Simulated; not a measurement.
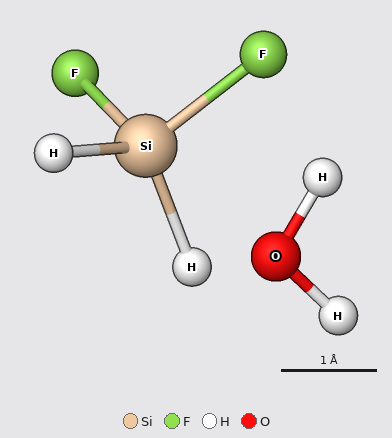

Fig. 1: The structure as given in the input (ball-and-stick view, seen at a tilt). Bond lengths as drawn: F–Si 1.61 to 1.62 Å, H–O 0.97 Å and H–Si 1.47 to 1.48 Å.

**Nudged elastic band of SiH$_{4}$OF$_{2}$**

- system: SiH$_{4}$OF$_{2}$
- method: RKS B3LYP/6-31G*

It belongs to a series of runs on one base structure; here: band between the two ends.

## Input file
```yaml
crystal:
  periodic: [false, false, false]
  atoms:
    - { symbol: Si, position_ang: [0.25844, 0.032279, -0.098917] }
    - { symbol: F, position_ang: [0.257271, -0.131755, 1.508246] }
    - { symbol: F, position_ang: [1.816603, 0.030716, -0.503208] }
    - { symbol: H, position_ang: [-0.276407, 1.346725, -0.492807] }
    - { symbol: H, position_ang: [-0.329984, -1.159568, -0.743079] }
    - { symbol: O, position_ang: [-2.343346, 0.023956, 0.754661] }
    - { symbol: H, position_ang: [-2.701257, -0.876598, 0.712577] }
    - { symbol: H, position_ang: [-2.009719, 0.104547, 1.662525] }
basis:
  gaussian: { orbitals: "6-31G*" }
hamiltonian:
  xc: b3lyp
neb:
  order_check: false
  images: 9
  f_tol: 0.03
  max_iterations: 60
  final_atoms:
    - { symbol: Si, position_ang: [-0.30038986, -0.09195588, -0.50063771] }
    - { symbol: F, position_ang: [-0.59353686, 0.90816844, 2.56453575] }
    - { symbol: F, position_ang: [1.03127445, -0.84545359, -0.01652573] }
    - { symbol: H, position_ang: [-0.10953679, 1.36561424, -0.45824078] }
    - { symbol: H, position_ang: [-0.63274069, -0.61940688, -1.84536335] }
    - { symbol: O, position_ang: [-1.57386457, -0.42089332, 0.53085595] }
    - { symbol: H, position_ang: [-1.96742904, -1.30423142, 0.48016968] }
    - { symbol: H, position_ang: [-1.18217564, 0.37846042, 2.0452042] }
  initial_path:
    images:
      - { positions_ang: [[0.25844, 0.032279, -0.098917], [0.257271, -0.131755, 1.508246], [1.816603, 0.030716, -0.503208], [-0.276407, 1.346725, -0.492807], [-0.329984, -1.159568, -0.743079], [-2.343346, 0.023956, 0.754661], [-2.701257, -0.876598, 0.712577], [-2.009719, 0.104547, 1.662525]] }
      - { positions_ang: [[0.20735936, 0.02688936, -0.07771297], [0.20246572, -0.10571027, 1.59599481], [1.75482883, 0.02785704, -0.50397368], [-0.35852974, 1.3162186, -0.49063764], [-0.39844465, -1.16536381, -0.69251091], [-2.25111654, 0.0174791, 0.72616006], [-2.64451317, -0.82916697, 0.57668738], [-1.8404488, 0.08209896, 1.66599095]] }
      - { positions_ang: [[0.15627872, 0.02149971, -0.05650893], [0.14766043, -0.07966554, 1.68374363], [1.69305466, 0.02499807, -0.50473936], [-0.44065248, 1.2857122, -0.48846828], [-0.46690531, -1.17115963, -0.64194282], [-2.15888709, 0.0110022, 0.69765911], [-2.58776933, -0.78173594, 0.44079776], [-1.6711786, 0.05965092, 1.6694569]] }
      - { positions_ang: [[0.10519807, 0.01611007, -0.0353049], [0.09285515, -0.0536208, 1.77149244], [1.63128049, 0.02213911, -0.50550505], [-0.52277521, 1.2552058, -0.48629893], [-0.53536596, -1.17695544, -0.59137473], [-2.06665763, 0.00452529, 0.66915817], [-2.5310255, -0.73430491, 0.30490813], [-1.5019084, 0.03720288, 1.67292286]] }
      - { positions_ang: [[0.05411743, 0.01072043, -0.01410086], [0.03804986, -0.02757607, 1.85924126], [1.56950631, 0.01928015, -0.50627073], [-0.60489795, 1.2246994, -0.48412957], [-0.60382661, -1.18275126, -0.54080664], [-1.97442817, -0.00195161, 0.64065722], [-2.47428167, -0.68687388, 0.16901851], [-1.3326382, 0.01475484, 1.67638881]] }
      - { positions_ang: [[0.00303679, 0.00533078, 0.00710317], [-0.01675542, -0.00153134, 1.94699007], [1.50773214, 0.01642118, -0.50703641], [-0.68702069, 1.194193, -0.48196021], [-0.67228726, -1.18854707, -0.49023855], [-1.88219871, -0.00842851, 0.61215628], [-2.41753784, -0.63944285, 0.03312889], [-1.163368, -0.00769319, 1.67985476]] }
      - { positions_ang: [[-0.05764854, -0.01412655, -0.094445], [-0.13211171, 0.18040862, 2.07049921], [1.4124406, -0.15595377, -0.40893428], [-0.57152391, 1.22847725, -0.47721632], [-0.66437795, -1.07471903, -0.76126351], [-1.82053189, -0.09092147, 0.59589621], [-2.32751608, -0.77240056, 0.12253705], [-1.16712953, 0.06953753, 1.75292465]] }
      - { positions_ang: [[-0.11833387, -0.03358388, -0.19599318], [-0.247468, 0.36234857, 2.19400834], [1.31714907, -0.32832873, -0.31083214], [-0.45602713, 1.26276149, -0.47247244], [-0.65646863, -0.96089099, -1.03228847], [-1.75886506, -0.17341443, 0.57963615], [-2.23749432, -0.90535828, 0.21194521], [-1.17089106, 0.14676825, 1.82599454]] }
      - { positions_ang: [[-0.1790192, -0.05304121, -0.29754136], [-0.36282429, 0.54428853, 2.31751748], [1.22185753, -0.50070368, -0.21273], [-0.34053035, 1.29704574, -0.46772855], [-0.64855932, -0.84706296, -1.30331343], [-1.69719823, -0.2559074, 0.56337608], [-2.14747256, -1.03831599, 0.30135337], [-1.17465259, 0.22399897, 1.89906443]] }
      - { positions_ang: [[-0.23970453, -0.07249855, -0.39908954], [-0.47818057, 0.72622849, 2.44102661], [1.12656599, -0.67307864, -0.11462787], [-0.22503357, 1.33132999, -0.46298467], [-0.64065001, -0.73323492, -1.57433839], [-1.6355314, -0.33840036, 0.54711602], [-2.0574508, -1.17127371, 0.39076152], [-1.17841411, 0.3012297, 1.97213431]] }
      - { positions_ang: [[-0.30038986, -0.09195588, -0.50063771], [-0.59353686, 0.90816844, 2.56453575], [1.03127445, -0.84545359, -0.01652573], [-0.10953679, 1.36561424, -0.45824078], [-0.63274069, -0.61940688, -1.84536335], [-1.57386457, -0.42089332, 0.53085595], [-1.96742904, -1.30423142, 0.48016968], [-1.18217564, 0.37846042, 2.0452042]] }
```

Machine: 1 thread of Arm Neoverse V1, 24 GiB of memory available, shared host.

Launch command:
```bash
dft run input.yaml --threads 1 --pin off --max-ram 2048MiB --backend cpu --events-out ev --progress --plain --runs-dir out
```

## The program's output
```
Engine: dft, aarch64-unknown-linux-gnu
Functional definition: B3LYP
  parameter a0 = 0.2
  parameter ax = 0.72
  parameter ac = 0.81
  exchange = (1 - a0 - ax)*slater_x + ax*b88_x + a0*exact_x
  correlation = (1 - ac)*vwn_rpa_c + ac*lyp_c
720 factors; integrals over basis functions are off by at most 4.3e-4 eV
mean field evaluation 1: about -15420.9103 eV, gradient 6.0e1 eV
mean field evaluation 2: about -15413.5917 eV, gradient 9.0e1 eV
mean field evaluation 4: about -15426.3894 eV, gradient 1.8e0 eV
mean field evaluation 8: about -15426.4075 eV, gradient 4.3e-2 eV
mean field -15426.40753463 eV, -566.9100205032 hartree, gradient 1.1e-5 eV, S^2 0.000000; 0 other end points of the search recorded, 0 dependent functions left out
the calculation of the forces begins
reference -15426.40774926 eV, -566.9100283907 hartree; 22, 22 occupied and 50, 50 virtual orbitals, 720 factors
720 factors; integrals over basis functions are off by at most 8.2e-4 eV
mean field evaluation 16: about -15420.3302 eV, gradient 6.0e1 eV
mean field -15425.84676972 eV, -566.8894127727 hartree, gradient 1.5e-5 eV, S^2 0.000000; 0 other end points of the search recorded, 0 dependent functions left out
[... from here on the field's lines of each further geometry are left out, up to the last ...]
NEB iter   1: max|band force component| = 7.979e0 eV/Å  barrier→ = 3.1588 eV  barrier← = 2.5980 eV  Δτ_max = 0.2000 Å  (271 SCF iters)
NEB iter   2: max|band force component| = 4.830e0 eV/Å  barrier→ = 1.8829 eV  barrier← = 1.3222 eV  Δτ_max = 0.1998 Å  (242 SCF iters)
NEB iter   3: max|band force component| = 3.365e0 eV/Å  barrier→ = 1.5088 eV  barrier← = 0.9481 eV  Δτ_max = 0.1978 Å  (241 SCF iters)
NEB iter   4: max|band force component| = 1.030e0 eV/Å  barrier→ = 1.4268 eV  barrier← = 0.8660 eV  Δτ_max = 0.1920 Å  (236 SCF iters)
NEB iter   5: max|band force component| = 6.776e-1 eV/Å  barrier→ = 1.3600 eV  barrier← = 0.7993 eV  Δτ_max = 0.1942 Å  (233 SCF iters)
NEB iter   6: max|band force component| = 5.409e-1 eV/Å  barrier→ = 1.3040 eV  barrier← = 0.7432 eV  Δτ_max = 0.0550 Å  (222 SCF iters)
NEB iter   7: max|band force component| = 3.688e-1 eV/Å  barrier→ = 1.3103 eV  barrier← = 0.7495 eV  CI = image 6  Δτ_max = 0.1585 Å  (218 SCF iters)
NEB iter   8: max|band force component| = 6.782e-1 eV/Å  barrier→ = 1.3395 eV  barrier← = 0.7787 eV  CI = image 6  Δτ_max = 0.0819 Å  (229 SCF iters)
NEB iter   9: max|band force component| = 3.240e-1 eV/Å  barrier→ = 1.3274 eV  barrier← = 0.7667 eV  CI = image 6  Δτ_max = 0.0883 Å  (211 SCF iters)
NEB iter  10: max|band force component| = 1.716e-1 eV/Å  barrier→ = 1.3227 eV  barrier← = 0.7620 eV  CI = image 6  Δτ_max = 0.0695 Å  (221 SCF iters)
NEB iter  11: max|band force component| = 1.850e-1 eV/Å  barrier→ = 1.3208 eV  barrier← = 0.7600 eV  CI = image 6  Δτ_max = 0.0352 Å  (214 SCF iters)
NEB iter  12: max|band force component| = 9.333e-2 eV/Å  barrier→ = 1.3200 eV  barrier← = 0.7593 eV  CI = image 6  Δτ_max = 0.0312 Å  (210 SCF iters)
NEB iter  13: max|band force component| = 4.849e-2 eV/Å  barrier→ = 1.3197 eV  barrier← = 0.7590 eV  CI = image 6  Δτ_max = 0.0308 Å  (204 SCF iters)
NEB iter  14: max|band force component| = 4.225e-2 eV/Å  barrier→ = 1.3196 eV  barrier← = 0.7589 eV  CI = image 6  Δτ_max = 0.0089 Å  (199 SCF iters)
the calculation of the forces begins
reference -15425.82839839 eV, -566.8887376388 hartree; 22, 22 occupied and 50, 50 virtual orbitals, 720 factors
720 factors; integrals over basis functions are off by at most 5.9e-4 eV
mean field evaluation 1024: about -15425.0707 eV, gradient 7.0e-2 eV
mean field -15425.08795661 eV, -566.8615269053 hartree, gradient 1.7e-5 eV, S^2 0.000000; 1 other end points of the search recorded, 0 dependent functions left out
the calculation of the forces begins
reference -15425.08816316 eV, -566.8615344957 hartree; 22, 22 occupied and 50, 50 virtual orbitals, 720 factors
NEB iter  15: max|band force component| = 1.624e-2 eV/Å  barrier→ = 1.3196 eV  barrier← = 0.7588 eV  CI = image 6  Δτ_max = 0.0000 Å  (413 SCF iters)
```

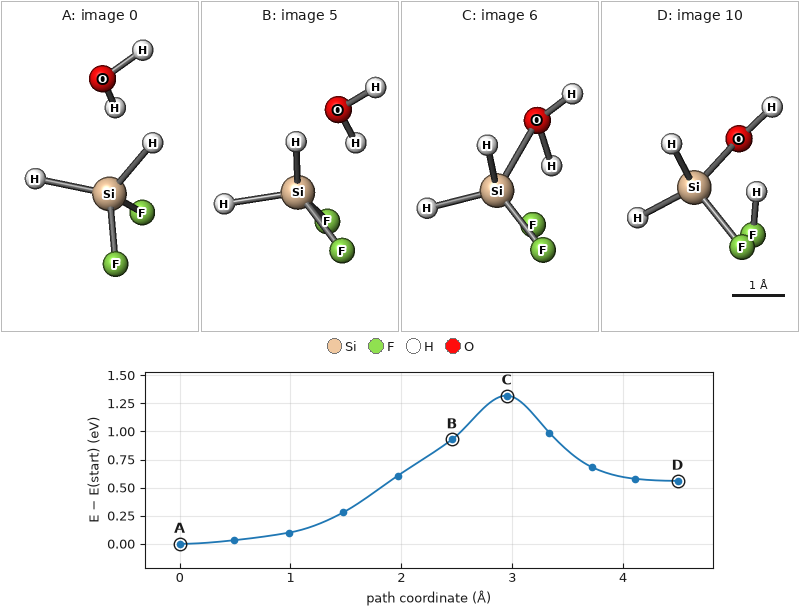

Fig. 2: Images of the last band (counted from 0; ball-and-stick, seen at an oblique angle) above the energy along the path; the line is a cubic interpolation that uses the forces. The highest image is number 6, 1.320 eV above the start and 0.759 eV above the end (the climbing image); the end lies 0.561 eV above the start. The path is 4.49 Å long. The band converged in 15 iterations.

```
Total energy: -15425.08816316 eV, -566.8615344957 hartree
Atom 0 at    -0.258623     0.090044    -0.154171 Å, force     0.000966     0.004047     0.000763 eV/Å
Atom 1 at    -0.170697     0.657823     1.699023 Å, force    -0.000645     0.000086    -0.002873 eV/Å
Atom 2 at     1.109577    -0.711350     0.149786 Å, force    -0.000764    -0.002670     0.001991 eV/Å
Atom 3 at    -0.175267     1.507783    -0.553653 Å, force     0.000318     0.001620     0.001105 eV/Å
Atom 4 at    -0.688413    -0.661089    -1.375952 Å, force    -0.001420    -0.000855     0.000041 eV/Å
Atom 5 at    -1.816247    -0.332180     0.721600 Å, force    -0.003644    -0.001935    -0.003292 eV/Å
Atom 6 at    -2.106736    -1.257277     0.674783 Å, force     0.001829    -0.000727     0.001084 eV/Å
Atom 7 at    -1.221993     0.076547     1.638582 Å, force     0.003360     0.000434     0.001181 eV/Å
Dipole moment:    -0.554622    -0.308794     0.038619 e Å
this run last wrote the band of iteration 15 to [file]
```

## The last band as extended XYZ (Å, eV, eV/Å)
```
8
Properties=species:S:1:pos:R:3:forces:R:3 image=0 energy=-15426.40754
Si    0.2584    0.0323   -0.0989   -0.0061  -0.0139  -0.0122
F     0.2573   -0.1318    1.5082   -0.0003   0.0019   0.0030
F     1.8166    0.0307   -0.5032    0.0012  -0.0008  -0.0001
H    -0.2764    1.3467   -0.4928   -0.0035  -0.0051   0.0056
H    -0.3300   -1.1596   -0.7431    0.0072   0.0135   0.0056
O    -2.3433    0.0240    0.7547   -0.0052   0.0014   0.0035
H    -2.7013   -0.8766    0.7126    0.0096   0.0073   0.0036
H    -2.0097    0.1045    1.6625   -0.0029  -0.0042  -0.0090
8
Properties=species:S:1:pos:R:3:forces:R:3 image=1 energy=-15426.37522
Si    0.2793    0.1004   -0.1322    0.0003  -0.0184  -0.0051
F     0.1724    0.0198    1.4767    0.0215  -0.0369   0.0128
F     1.8350   -0.1395   -0.4542    0.0153   0.0431  -0.0178
H    -0.0742    1.4579   -0.5882   -0.0437  -0.0160   0.0205
H    -0.4534   -1.0069   -0.7719    0.0302  -0.0365   0.0044
O    -2.4796   -0.0642    0.8401    0.0139   0.0273  -0.0070
H    -2.6083   -1.0215    0.7507   -0.0251   0.0233  -0.0020
H    -1.9996    0.0244    1.6789   -0.0124   0.0142  -0.0059
8
Properties=species:S:1:pos:R:3:forces:R:3 image=2 energy=-15426.30841
Si    0.2630    0.1718   -0.1552    0.0339  -0.0087  -0.0232
F     0.0853    0.2087    1.4495    0.0326  -0.0719   0.0066
F     1.7784   -0.3058   -0.3793    0.0697   0.0757  -0.0589
H     0.0957    1.5420   -0.6784   -0.0155  -0.0073   0.0094
H    -0.5897   -0.8393   -0.8024    0.0547  -0.0508   0.0368
O    -2.5246   -0.1959    0.9113   -0.0626   0.0232   0.0264
H    -2.4826   -1.1547    0.7710   -0.0624   0.0199   0.0087
H    -1.9540   -0.0564    1.6836   -0.0504   0.0199  -0.0058
8
Properties=species:S:1:pos:R:3:forces:R:3 image=3 energy=-15426.12827
Si    0.1529    0.2063   -0.1444    0.1661   0.0181  -0.0306
F     0.0160    0.4031    1.4616    0.0191  -0.1558  -0.0607
F     1.6091   -0.4670   -0.2368    0.2177   0.1659  -0.1761
H     0.1013    1.5663   -0.7160    0.0913   0.0145  -0.0434
H    -0.6941   -0.7356   -0.8992    0.0267  -0.0563   0.1892
O    -2.3606   -0.2672    0.8859   -0.2686   0.0008   0.0826
H    -2.3150   -1.2278    0.7605   -0.1035   0.0079   0.0290
H    -1.8379   -0.1079    1.6884   -0.1489   0.0048   0.0099
8
Properties=species:S:1:pos:R:3:forces:R:3 image=4 energy=-15425.80207
Si    0.0069    0.1950   -0.1148    0.1926   0.0498  -0.0250
F    -0.0031    0.5587    1.4936    0.0584  -0.1337  -0.0770
F     1.4226   -0.5830   -0.0877    0.2653   0.1635  -0.2122
H    -0.0057    1.5510   -0.7032    0.1329   0.0270  -0.0830
H    -0.7141   -0.7049   -1.0549   -0.0076  -0.0514   0.2316
O    -2.1229   -0.2874    0.8258   -0.2778   0.0125   0.0641
H    -2.2094   -1.2513    0.7554   -0.1002  -0.0039   0.0342
H    -1.7027   -0.1079    1.6857   -0.2636  -0.0637   0.0673
8
Properties=species:S:1:pos:R:3:forces:R:3 image=5 energy=-15425.47818
Si   -0.1387    0.1623   -0.0982    0.2097   0.1203   0.0961
F    -0.0437    0.6628    1.5393    0.1944  -0.0161  -0.2365
F     1.2335   -0.6858    0.0520    0.1970   0.0399  -0.1566
H    -0.1215    1.5337   -0.6490    0.1079   0.0603  -0.1213
H    -0.7130   -0.6684   -1.2204   -0.0230   0.0236   0.2454
O    -1.9202   -0.3110    0.7847   -0.1744   0.0310   0.0952
H    -2.1253   -1.2599    0.7412   -0.0387  -0.0057   0.0688
H    -1.4995   -0.0634    1.6503   -0.4728  -0.2534   0.0090
8
Properties=species:S:1:pos:R:3:forces:R:3 image=6 energy=-15425.08796
Si   -0.2586    0.0900   -0.1542    0.0010   0.0040   0.0008
F    -0.1707    0.6578    1.6990   -0.0006   0.0001  -0.0029
F     1.1096   -0.7114    0.1498   -0.0008  -0.0027   0.0020
H    -0.1753    1.5078   -0.5537    0.0003   0.0016   0.0011
H    -0.6884   -0.6611   -1.3760   -0.0014  -0.0009   0.0000
O    -1.8162   -0.3322    0.7216   -0.0036  -0.0019  -0.0033
H    -2.1067   -1.2573    0.6748    0.0018  -0.0007   0.0011
H    -1.2220    0.0765    1.6386    0.0034   0.0004   0.0012
8
Properties=species:S:1:pos:R:3:forces:R:3 image=7 energy=-15425.41738
Si   -0.3229    0.0294   -0.2451   -0.2049  -0.1955  -0.2807
F    -0.2262    0.6694    1.8896   -0.1163   0.1225   0.4795
F     1.0458   -0.7075    0.1807   -0.1775   0.0191   0.0634
H    -0.1859    1.4806   -0.4827   -0.0825  -0.1240   0.0859
H    -0.6610   -0.6524   -1.5073    0.0226  -0.0838  -0.3396
O    -1.7733   -0.3620    0.6306    0.1342  -0.0753  -0.2109
H    -2.1139   -1.2644    0.5516    0.0068  -0.0215  -0.2218
H    -1.0912    0.1772    1.7826    0.4176   0.3584   0.4242
8
Properties=species:S:1:pos:R:3:forces:R:3 image=8 energy=-15425.72539
Si   -0.3488   -0.0209   -0.3527   -0.0463  -0.0756  -0.1466
F    -0.2651    0.7414    2.1297   -0.0154   0.1147   0.2897
F     0.9907   -0.7182    0.1922   -0.0753  -0.0227  -0.0116
H    -0.2116    1.4412   -0.4505   -0.0444  -0.0647   0.0081
H    -0.6168   -0.6553   -1.6593    0.0168  -0.0325  -0.1874
O    -1.7187   -0.3899    0.5680    0.0738  -0.0266  -0.0569
H    -2.1020   -1.2701    0.4449    0.0149   0.0001  -0.0882
H    -1.0561    0.2421    1.9277    0.0760   0.1074   0.1930
8
Properties=species:S:1:pos:R:3:forces:R:3 image=9 energy=-15425.82819
Si   -0.3359   -0.0587   -0.4479    0.0010  -0.0139  -0.0313
F    -0.3955    0.8179    2.4036   -0.0291   0.0241   0.0819
F     0.9973   -0.7499    0.1160   -0.0011  -0.0157  -0.0306
H    -0.2014    1.4055   -0.4672    0.0049  -0.0134  -0.0089
H    -0.5954   -0.6531   -1.7804   -0.0051  -0.0016  -0.0374
O    -1.6534   -0.4082    0.5279    0.0196  -0.0011  -0.0054
H    -2.0498   -1.2855    0.4252    0.0131  -0.0001   0.0006
H    -1.0944    0.3023    2.0229   -0.0033   0.0216   0.0310
8
Properties=species:S:1:pos:R:3:forces:R:3 image=10 energy=-15425.84677
Si   -0.3004   -0.0920   -0.5006    0.0194   0.0134  -0.0137
F    -0.5935    0.9082    2.5645   -0.0043  -0.0033  -0.0011
F     1.0313   -0.8455   -0.0165    0.0053  -0.0068   0.0068
H    -0.1095    1.3656   -0.4582   -0.0041  -0.0027  -0.0007
H    -0.6327   -0.6194   -1.8454   -0.0032  -0.0010  -0.0094
O    -1.5739   -0.4209    0.5309   -0.0274  -0.0075   0.0166
H    -1.9674   -1.3042    0.4802    0.0077   0.0053   0.0005
H    -1.1822    0.3785    2.0452    0.0065   0.0026   0.0009
```

## Key numbers

```json
{"quantity": "outcome", "value": "converged"}
{"quantity": "highest image above the start", "value": "1.320 eV"}
{"quantity": "highest image above the end", "value": "0.759 eV"}
{"quantity": "wall time", "value": "5.5 min"}
{"quantity": "peak memory", "value": "0.14 GiB"}
```

## Notes

Whether the highest image is a saddle point, and of what order, was not checked.
